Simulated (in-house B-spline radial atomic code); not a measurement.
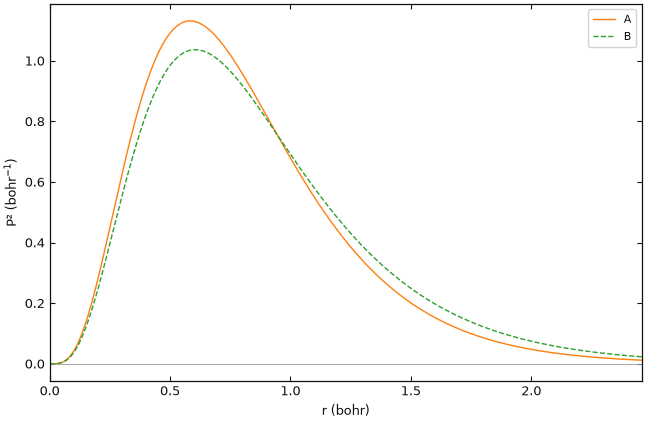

Ne⁺ (Z = 10, 9 electrons) was computed in two configurations: [He] 2s1 2p5 3s1 (high spin); [He] 2s1 2p6 (high spin). Computed with an in-house B-spline radial code: scalar-relativistic (spin-free one-electron X2C) PBE, spin-polarised, spherical fractional occupations, Fermi nucleus, basis-set limit. Radial functions and radii carry no picture-change correction.

The plot shows P² of the 2p up orbital in both runs.

Q: Assign A and B.

Answer: A is [He] 2s1 2p5 3s1 (high spin) (⟨r⟩ = 0.813 bohr, eigenvalue −46.6 eV); B is [He] 2s1 2p6 (high spin) (⟨r⟩ = 0.878 bohr, eigenvalue −33.4 eV). The orbital is smaller where the other electrons screen the nucleus less.

Run times: of two timed runs behind this, the shorter took 0.1 s of wall time and the longer 0.12 s, on one thread (processor not recorded).
